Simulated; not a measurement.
# SnSe2 (1T monolayer): the gap up the ladder of methods

Aim: the gap of SnSe2 (1T monolayer) at several levels of theory on one structure, with the time that each takes.

Main program and level: unnamed code; density functionals, hybrids and G0W0, plane waves, PAW.

**1. Starting point**

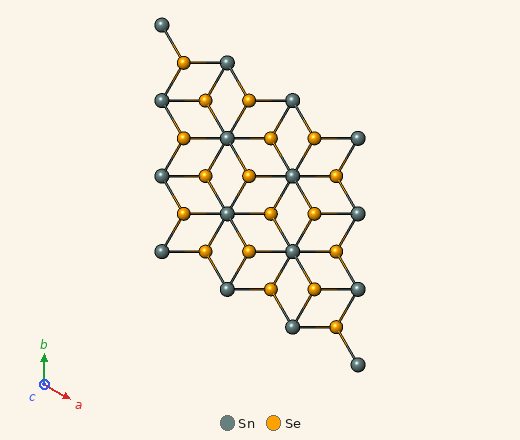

The starting structure, seen from above (tin teal, selenium orange). 3×3×1 cells are drawn. Some periodic images of atoms are drawn too.

The cell holds 3 atoms: 1 Sn and 2 Se. Its edges and angles: a = 3.829 Å, b = 3.829 Å, c = 29.600 Å, α = 90.0°, β = 90.0°, γ = 120.0°. It derives from Se2Sn1. Vacuum lies along c.

The structure was relaxed with PBE-D3(BJ). At the settings of the band run the largest force is still 0.08 eV/Å. The runs that relaxed it are not among those shown. The Coulomb interaction is cut off across the vacuum.

**2. PBE on the 6×6×1 mesh**

Levels along a band path, at the cheap level, show where the edges lie and whether the meshes to come will hold them.

This step: DFT, PBE, plane waves, PAW; PAW set soft_1.

The input, input.yaml:

```yaml
crystal:
  lattice:
    - [3.8291208145, 0.0, 0.0]
    - [-1.9145604073, 3.3161158995, 0.0]
    - [0.0, 0.0, 29.6]
  atoms:
    - { symbol: Sn, position: [0.0, 0.0, 0.5] }
    - { symbol: Se, position: [0.3333333333, 0.6666666667, 0.5539893705] }
    - { symbol: Se, position: [0.6666666667, 0.3333333333, 0.4460106295] }
  periodic: [true, true, false]
kpoints:
  mp_grid: { grid: [6, 6, 1] }
  band_path:
    path:
      - [0, 0, 0]
      - [0.5, 0, 0]
      - [0.3333333333333, 0.3333333333333, 0]
      - [0, 0, 0]
    npoints: 10
hamiltonian:
  xc: pbe
  pseudopotentials: { kind: paw, paw: { folder: soft_1 } }
scf:
  occupations: { method: fermi_dirac, width: 0.02 }
  n_extra_bands: 5
output:
  eigenvalues: true
  forces: true
  stress: true
  write_density: true
  write_potential: true
  elf: true
  volumetric_format: npy
```

On the command line:

```
dft run input.yaml --threads 3 --pin off --max-ram 92160MiB --backend cuda --events-out ev --progress --plain --runs-dir out --devices 1 --max-vram 13GiB
```

Numbers of over 12 decimals in the logs are rounded to 6 here.

Output:

```text
scf.n_extra_bands = 5 over 23 filled bands (N_el = 46.0): the run solves 28 bands
GPUs: using 1 of 1 available (devices: 1).
Engine: dft, x86_64-unknown-linux-gnu
Pseudopotentials: kind: paw
Pseudopotential: Sn, paw, valence charge 14, recommended cutoff 420 eV (normal), soft_1/Sn.paw
Pseudopotential: Se, paw, valence charge 16, recommended cutoff 420 eV (normal), soft_1/Se.paw
Functional definition: PBE
  parameter kappa = 0.804
  parameter beta = 0.066725
  exchange = pbe_x(kappa = kappa, mu = beta*pi^2/3)
  correlation = pbe_c(beta = beta)
device memory: the entry about to start is reckoned to put 4.1 GiB on a device that reports 29.1 GiB free (of which the cap on the GPU budget leaves the run 13.0 GiB)
GPU FFT provider: cuFFT
GPU libraries: cuBLAS 13.8.2, cuFFT 12.4.0, cuSOLVER 12.3.4
Crystal: 3 atoms, lattice volume = 375.855 Å³
Basis set: ecut = 420 eV, 7323 PW (Γ), exchange–correlation on 54×54×400 points (8 copies of the dense FFT grid, shifted against one another)
Bands: 28, of which v1, the nominal top of the filled ones, is band 23 counted from 1 (22 counted from 0)
Symmetry: 12 space group operations
Space group: P-3m1 (ITA 164), of the structure as read, at distance tolerance 7.2e-5 Å
k-points: 7 of 36
Non-local potential: Sn, projectors of the file, l = 0: 2, l = 1: 2, l = 2: 2, l = 3: 1
Non-local potential: Se, projectors of the file, l = 0: 2, l = 1: 2, l = 2: 3, l = 3: 1
PAW form: soft (Blöchl's): semilocal exchange-correlation on the pseudo side does not see the compensation charge
PAW one-centre angular grid: Sn, 590 points (default); XC on 64 Gauss nodes
PAW one-centre angular grid: Se, 590 points (default); XC on 64 Gauss nodes
Initial density: superposition of atomic densities (neutral atoms: chi_scale 0, normalization atom)
Initial wavefunctions: pseudopotential atomic-orbital guess
GPU buffer pool allocated for 145800 grid points (all kernels)
GPU transforms: local potential and band sums: pruned to the plane-wave sphere, on 25×25×200
Functional: x = pbe(κ = 0.804, μ = 0.219515), c = pbe(β = 0.066725)
iter 1 solved again at ethr=2.27e-3 eV; its pass at ethr=3.10e-3 eV (dr2=1.04e0 eV) is discarded
SCF iter   1: F=—  HF=-16963.746729 eV  |F-HF|=—  |Δ(HF+E_count)|=         —  Δρ=1.36e-2  dr2=1.05e0  ethr=2.27e-3  ⟨swp⟩=1.7  Hψ=1563  notcnv=0
preconditioner: auto → Resta (q_TF=auto, 1.922 Å⁻¹)  ε∞=1.4  [insulator: Δε(μ)=1.096 eV  Ē_g=15.573 eV  σ=0.020 eV  W_gap=1.00  n_scr=36 (ndim 8)  ℏωp=9.8 eV  f_vac=0.763  D(μ)=0.00/eV (n_scr^D=0)  ε∞_Penn≈1.4  vacuum switching on, ρ_ref=1.8e-2 e/Å³]
SCF iter   2: F=—  HF=-16963.485939 eV  |F-HF|=—  |Δ(HF+E_count)|=   2.61e-1  Δρ=5.91e-3  dr2=1.56e-1  ethr=2.27e-3  ⟨swp⟩=4.0  Hψ=367  notcnv=0
SCF iter   3: F=—  HF=-16963.467259 eV  |F-HF|=—  |Δ(HF+E_count)|=   1.87e-2  Δρ=3.15e-3  dr2=3.95e-2  ethr=3.40e-4  ⟨swp⟩=3.7  Hψ=405  notcnv=0  defer=6
SCF iter   4: F=—  HF=-16963.463770 eV  |F-HF|=—  |Δ(HF+E_count)|=   3.49e-3  Δρ=9.32e-4  dr2=2.67e-3  ethr=8.60e-5  ⟨swp⟩=3.0  Hψ=306  notcnv=0  defer=6
SCF iter   5: F=—  HF=-16963.463994 eV  |F-HF|=—  |Δ(HF+E_count)|=   2.24e-4  Δρ=1.48e-4  dr2=9.64e-5  ethr=5.80e-6  ⟨swp⟩=3.0  Hψ=332  notcnv=0  defer=6
SCF iter   6: F=—  HF=-16963.464114 eV  |F-HF|=—  |Δ(HF+E_count)|=   1.20e-4  Δρ=4.74e-5  dr2=5.73e-6  ethr=2.10e-7  ⟨swp⟩=3.6  Hψ=382  notcnv=0  defer=6
SCF iter   7: F=—  HF=-16963.464118 eV  |F-HF|=—  |Δ(HF+E_count)|=   4.16e-6  Δρ=1.20e-5  dr2=2.72e-7  ethr=1.24e-8  ⟨swp⟩=3.6  Hψ=355  notcnv=0  defer=6
SCF iter   8: F=-16963.464118 eV  HF=-16963.464118 eV  |F-HF|=3.54e-9  |Δ(HF+E_count)|=   2.92e-7  Δρ=1.34e-6  dr2=7.17e-9  ethr=2.17e-10  ⟨swp⟩=22.1  Hψ=2030  notcnv=0
SCF 1 converged in 8 iterations: F = -16963.464118 eV  dr2 = 7.17e-9
[...]
device memory: the entry about to start is reckoned to put 2.9 GiB on a device that reports 29.3 GiB free (of which the cap on the GPU budget leaves the run 13.0 GiB)
NSCF: frozen V_eff on 31 k-points
SCF converged after 8 iterations
Free energy (F): -16963.464118 eV
Harris-Foulkes:  -16963.464118 eV  (|F-HF|=3.54e-9)
Internal energy: -16963.464118 eV  (E = F + TS)
E sigma→0 (E₀):  -16963.464118 eV
Fermi energy:    -5.580858 eV
--- Per-component energies (eV) ---
  E_band       = -1498.822582
  E_kinetic    = 389.212811
  E_local      = -93398.014777  (includes V_loc(G=0)·N_el)
  E_nonlocal   = -563.661724
  E_hartree    = 46518.269644
  E_xc         = -295.030920
  E_vxc        = -259.745403  (∫ρ·V_xc dr)
  E_paw        = -8631.800614  (= ΣΔE_a)
  E_vpaw       = -703.163357  (= ΣTr[D̂ρ^β])
  E_aug_tail   = -0.000466  (compensation charges beyond the density's cutoff)
  E_ewald      = 39017.561927
  E_smearing   = -0.000000  (= −TS)
  E_closure    = 0.000000  (closes the sum)
  Σ components = -16963.464118   (vs F -16963.464118, Δ=0.00e0)
--- Forces (eV/Å), atoms counted from 1 ---
  atom   1  Sn     0.00000000     0.00000000     0.00000000
  atom   2  Se    -0.00000000    -0.00000000     0.08050201
  atom   3  Se     0.00000000     0.00000000    -0.08050201
  max |Σ_I F_I| component: 1.16e-18 eV/Å
--- 2D stress c σ (N/m, compression-positive) ---
        0.984532       0.000000       0.000000
        0.000000       0.984532       0.000000
        0.000000       0.000000       0.000000
  P = ½ c Tr σ = 0.9845 N/m
--- Band table (eV; the first three rows and the last of 7) ---
  k-point 0: bands = [... 19 lower, -6.4301, -6.4301, -6.0430, -6.0430, -4.3816, -2.8576, -1.3477, -1.3477, ... 1 higher]
  k-point 1: bands = [... 19 lower, -7.2254, -7.0877, -6.9372, -5.9808, -3.7341, -2.1119, -1.0361 (-1.0361°), -0.8101, ... 1 higher]
  k-point 2: bands = [... 19 lower, -8.2313, -7.8639, -6.7285, -6.1902, -4.6768, -1.7999, -0.5927, -0.2720, ... 1 higher]
  k-point 6: bands = [... 19 lower, -9.6012, -9.2336, -6.8415, -6.8415, -4.1753, -0.7480, -0.7480, 0.6121, ... 1 higher]
  ° read free of the cell's end (the report's vacuum.weakly_bound_levels)
```

It took 16 s on 1 × NVIDIA H100 80GB HBM3 (shared by 6 runs) with 3 threads of AMD EPYC 7R13 (Zen 3), shared host; peak memory 1 GiB; 23 s of CPU time.

This step gave:

```
filled bands                    : 23
gap                             : 0.7749 eV
valence top at                  : k = (0.100, 0.000, 0.000)
conduction bottom at            : M
least direct gap                : 1.118 eV
cell height                     : 29.60 Å
thickness between outer atoms   : 3.196 Å
ionisation potential (top face) : 5.970 eV
electron affinity (top face)    : 5.195 eV
```

The gap is indirect, with the least direct gap 0.34 eV higher.

**3. PBE+SOC on the 6×6×1 mesh**

Spin-orbit coupling can split or shift the edges; a non-collinear run measures by how much.

This step: DFT, PBE with spin-orbit coupling, plane waves, PAW; PAW set soft_1.

The input, input.yaml:

```yaml
crystal:
  lattice:
    - [3.8291208145, 0.0, 0.0]
    - [-1.9145604073, 3.3161158995, 0.0]
    - [0.0, 0.0, 29.6]
  atoms:
    - { symbol: Sn, position: [0.0, 0.0, 0.5] }
    - { symbol: Se, position: [0.3333333333, 0.6666666667, 0.5539893705] }
    - { symbol: Se, position: [0.6666666667, 0.3333333333, 0.4460106295] }
  periodic: [true, true, false]
kpoints:
  mp_grid: { grid: [6, 6, 1] }
  band_path:
    path:
      - [0.0, 0.0, 0.0]
      - [0.5, 0.0, 0.0]
      - [0.3333333333, 0.3333333333, 0.0]
      - [0.1, 0.0, 0.0]
    npoints: 1
hamiltonian:
  xc: pbe
  pseudopotentials: { kind: paw_fr, paw: { folder: soft_1 } }
scf:
  occupations: { method: fermi_dirac, width: 0.02 }
  n_extra_bands: 10
magnetization:
  noncollinear: true
  spin_orbit: true
output:
  eigenvalues: true
  forces: true
  stress: true
```

Output:

```text
[...]
GPUs: using 1 of 1 available (devices: 1).
[...]
non-collinear run that drives no moment, with spin-orbit: no starting moment large enough to seed its density (crystal.atoms[].spin), no starting occupations that ask for one, no magnetisation constraint and no magnetic field, so the semilocal B_xc is pinned to zero
[...]
GPU FFT provider: cuFFT
GPU libraries: cuBLAS 13.8.2, cuFFT 12.4.0, cuSOLVER 12.3.4
Crystal: 3 atoms, lattice volume = 375.855 Å³
Basis set: ecut = 420 eV, 7323 PW (Γ), exchange–correlation on 54×54×400 points (8 copies of the dense FFT grid, shifted against one another)
Bands: 56, of which v1, the nominal top of the filled ones, is band 46 counted from 1 (45 counted from 0)
Symmetry: 12 space group operations + 12 with time reversal
[...]
k-points: 7 of 36
[...]
--- Forces (eV/Å), atoms counted from 1 ---
  atom   1  Sn     0.00000000     0.00000000     0.00000000
  atom   2  Se    -0.00000000    -0.00000000     0.08572702
  atom   3  Se     0.00000000     0.00000000    -0.08572702
  max |Σ_I F_I| component: 1.16e-18 eV/Å
--- 2D stress c σ (N/m, compression-positive) ---
        1.010677       0.000000       0.000000
        0.000000       1.010677       0.000000
        0.000000       0.000000       0.000000
  P = ½ c Tr σ = 1.0107 N/m
--- Band table (eV; the first three rows and the last of 7) ---
  k-point 0: bands = [... 42 lower, -6.1878, -6.1878, -5.9064, -5.9064, -4.3650, -4.3650, -2.8976, -2.8976, ... 6 higher]
  k-point 1: bands = [... 42 lower, -6.9043, -6.9043, -5.9686, -5.9686, -3.7284, -3.7284, -2.1475, -2.1475, ... 6 higher]
  k-point 2: bands = [... 42 lower, -6.7518, -6.7518, -6.1680, -6.1680, -4.6658, -4.6658, -1.8191, -1.8191, ... 6 higher]
  k-point 6: bands = [... 42 lower, -6.8753, -6.8753, -6.8035, -6.8035, -4.1688, -4.1688, -0.8442, -0.8442, ... 6 higher]
  ° read free of the cell's end (the report's vacuum.weakly_bound_levels)
[key lines of the parts left out:]
SCF converged after 8 iterations
Magnetization: |M| = 0.0000 μB,  M = (+0.0000, +0.0000, +0.0000) μB
Free energy (F): -16965.937111 eV
Fermi energy:    -5.550246 eV
```

It took 9 s on 1 × NVIDIA H100 80GB HBM3 (shared by 6 runs) with 3 threads; peak memory 1.1 GiB; 11 s of CPU time.

Numbers from this step:

```
gap                             : 0.7295 eV
valence top at                  : Γ
conduction bottom at            : M
least direct gap                : 1.104 eV
cell height                     : 29.60 Å
thickness between outer atoms   : 3.196 Å
ionisation potential (top face) : 5.906 eV
electron affinity (top face)    : 5.177 eV
```

The gap stands −0.05 eV against PBE.

**4. HSE06 on the 6×6×1 mesh**

HSE06 mixes in a quarter of exact exchange at short range. Exchange couples all pairs of k points, which makes a full band path dear, so levels are read on the mesh and at chosen points.

This step: DFT, HSE06, plane waves, PAW; PAW set soft_1.

input.yaml, the sections that differ from step 3:

```yaml
hamiltonian:
  xc: hse06
  pseudopotentials: { kind: paw, paw: { folder: soft_1 } }
scf:
  occupations: { method: fixed }
  n_extra_bands: 5
output:
  eigenvalues: true
  write_density: true
  write_potential: true
  elf: true
  volumetric_format: npy
# crystal, kpoints: as in step 3
# magnetization: removed
```

Output:

```text
[...]
GPUs: using 1 of 1 available (devices: 1).
[...]
davidson cushion auto → on  (no smearing: the cushion is to keep the highest requested band from converging to the state above it; pin scf.eigensolver.cushion to override)
[...]
GPU FFT provider: cuFFT
GPU libraries: cuBLAS 13.8.2, cuFFT 12.4.0, cuSOLVER 12.3.4
Crystal: 3 atoms, lattice volume = 375.855 Å³
Basis set: ecut = 420 eV, 7323 PW (Γ)
[...]
k-point 0: bands = [... 19 lower, -7.0386, -7.0386, -6.5900, -6.5900, -4.1762, -2.5915, -0.9887, -0.9887, ... 1 higher]
  k-point 1: bands = [... 19 lower, -7.8819, -7.7506, -7.5804, -6.5238, -3.5137, -1.8129, -0.6826, -0.3972, ... 1 higher]
  k-point 2: bands = [... 19 lower, -9.0069, -8.6013, -7.3795, -6.7545, -4.5356, -1.4827, -0.2800, 0.1908, ... 1 higher]
  k-point 6: bands = [... 19 lower, -10.4989, -10.1002, -7.4868, -7.4868, -3.9759, -0.3678, -0.3678, 1.1307, ... 1 higher]
  the weakly bound empty levels are not read free of the cell's end (exact_exchange)
[key lines of the parts left out:]
Free energy (F): -16970.581906 eV
Fermi energy:    -6.523780 eV
```

It took 36 s on 1 × NVIDIA H100 80GB HBM3 (shared by 6 runs) with 3 threads; peak memory 1.5 GiB; 46 s of CPU time.

This step gave:

* gap: 1.410 eV
* valence top at: k = (0.100, 0.000, 0.000)
* conduction bottom at: M
* least direct gap: 1.788 eV
* ionisation potential (top face): 6.513 eV
* electron affinity (top face): 5.103 eV

The gap stands +0.63 eV against PBE.

**5. G0W0@PBE, 6×6×1 mesh, 499 empty bands, screening to 70 eV, PAW set soft_1 files**

G0W0 replaces the xc potential by the self-energy, built once from these orbitals. Only a window of levels is corrected, while the sums run over the empty bands that the input names. This step takes PAW set soft_1 files.

This step: G0W0 on PBE, plane waves, PAW; PAW set soft_1.

The input, input.yaml:

```yaml
crystal:
  lattice:
    - [3.8291208145, 0.0, 0.0]
    - [-1.9145604073, 3.3161158995, 0.0]
    - [0.0, 0.0, 29.6]
  atoms:
    - { symbol: Sn, position: [0.0, 0.0, 0.5] }
    - { symbol: Se, position: [0.3333333333, 0.6666666667, 0.5539893705] }
    - { symbol: Se, position: [0.6666666667, 0.3333333333, 0.4460106295] }
  periodic: [true, true, false]
kpoints:
  mp_grid: { grid: [6, 6, 1] }
hamiltonian:
  xc: pbe
  pseudopotentials: { kind: paw, paw: { folder: soft_1 } }
scf:
  occupations: { method: fixed }
  convergence: { dr2_threshold: 1.0e-10 }
gw:
  n_empty_bands: 499
  ecut_chi: 70.0
  qp_bands: [v2, c2]
  qp_kpoints: band_edges
  screening: { model: contour_deformation }
```

Output:

```text
GPUs: using 1 of 1 available (devices: 1).
[...]
GPU FFT provider: cuFFT
GPU libraries: cuBLAS 13.8.2, cuFFT 12.4.0, cuSOLVER 12.3.4
Crystal: 3 atoms, lattice volume = 375.855 Å³
Basis set: ecut = 420 eV, 7323 PW (Γ)
Bands: 28, of which v1, the nominal top of the filled ones, is band 23 counted from 1 (22 counted from 0)
[... 1 set-up line as in the run before ...]
[...]
k-points: 7 of 36
[...]
1    25     -2.1118    -7.7629    -3.6074   -11.8602  0.7675    -1.6127    -1.6219  root
[...]
6    22     -6.8415   -16.8288     2.0428   -14.2513  0.6925    -7.3918    -7.3763  root
     6    23     -6.8415   -16.8288     2.0428   -14.2513  0.6925    -7.3918    -7.3763  root
     6    24     -4.1754   -11.0837    -2.9958   -14.6533  0.7280    -3.5891    -3.6015  root
     6    25     -0.7480    -7.8996    -3.9316   -12.3685  0.7437    -0.1943    -0.2106  root
[key lines of the parts left out:]
SCF converged after 10 iterations
Free energy (F): -16963.464108 eV
Fermi energy:    -5.980859 eV
```

Run time: 54 s. Hardware: 1 × NVIDIA H100 80GB HBM3 (shared by 6 runs) with 3 threads; peak memory 2 GiB; 81 s of CPU time.

Numbers from this step:

| Property | Result |
| --- | --- |
| bands summed | 522 |
| plane waves in the screening matrix | 527 |
| G0W0 gap on the mesh | 1.712 eV |
| k of the valence top | 0, 0.1667, 0 |
| k of the conduction bottom | 0, -0.5, 0 |
| starting gap on the mesh | 0.7858 eV |
| least direct G0W0 gap on the computed points | 2.073 eV |

The gap on the mesh goes from 0.79 eV to 1.71 eV, a correction of +0.93 eV. Between the two edge states, bare exchange in place of the xc potential would open the gap by 5.11 eV, and correlation takes back 4.19 eV.

**6. The ladder**

Times are wall times on 1 × NVIDIA H100 80GB HBM3 (shared by 6 runs) with 3 threads of AMD EPYC 7R13 (Zen 3), shared host, good to a factor of about two. G0W0 rows are gaps on the mesh, lowered by the amount that the mesh misses the start's edges, a rough step that assumes the same correction there, and left as they are where G0W0 moved an edge. Each GW time includes its own self-consistent start, and the row with a band path holds that path's cost.

| level | mesh | empty bands, cutoff | gap (eV) | least direct gap (eV) | time |
| --- | --- | --- | --- | --- | --- |
| PBE | 6×6×1 | - | 0.77 | 1.12 | 16 s |
| PBE+SOC | 6×6×1 | - | 0.73 | 1.10 | 9 s |
| HSE06 | 6×6×1 | - | 1.41 | 1.79 | 36 s |
| G0W0@PBE | 6×6×1 | 499, 70 eV | 1.70 | - | 54 s |

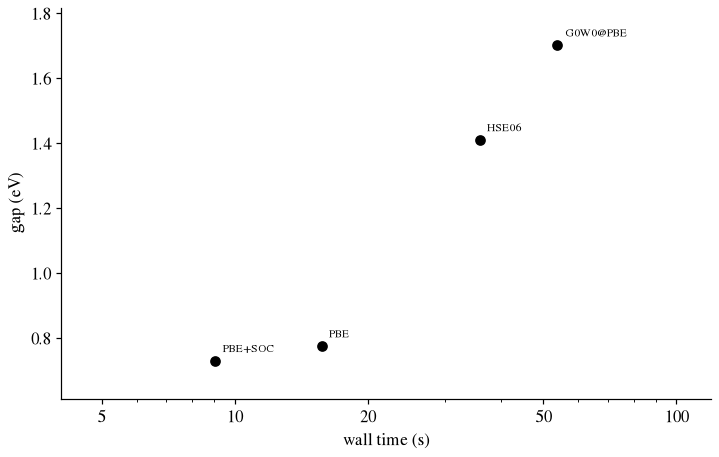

Gap against wall time for each level.

**7. Outcome**

```json
{
 "PBE": "0.77 eV",
 "PBE+SOC": "0.73 eV",
 "HSE06": "1.41 eV",
 "G0W0@PBE": "1.70 eV (522 bands)",
 "how G0W0 is read": "gap on the mesh, lowered by the amount that the mesh misses the start's edges, a rough step that assumes the same correction there",
 "known limits": "not at the basis limit; coarse mesh for a sheet; no spin-orbit coupling"
}
```

**Reading.** No functional comes within 0.25 eV of G0W0@PBE. Of the functionals, HSE06 lies nearest G0W0@PBE (−0.29 eV). Spin-orbit coupling changes the PBE gap by −0.05 eV; only rows marked SOC hold it. Bands and cutoff are finite, so the gap is not at the basis limit. The miss can reach some tenths of an eV and take either sign; the mesh is an error of its own. The mesh in the plane is coarse for a sheet; gap and any exciton binding can still move on denser ones.

[Paths, hosts, dates, memory and timing lines, banners, echoed tables and standing remarks are left out of the program output.]

[Logs are printed without paths, hosts, clocks, repeated set-up lines and the standing remarks that a program may print on its own settings, such as how far it seeks lower states.]

[Runs of the session that timed out or met a known fault of the program may be left out.]

[Cells called generated may have been cut or substituted from an entry of the Crystallography Open Database or the Materials Project.]

[Hosts, paths, dates, database ids (printed as entryN), source tags and the programs' standing remarks are cut or masked in the printed files.]
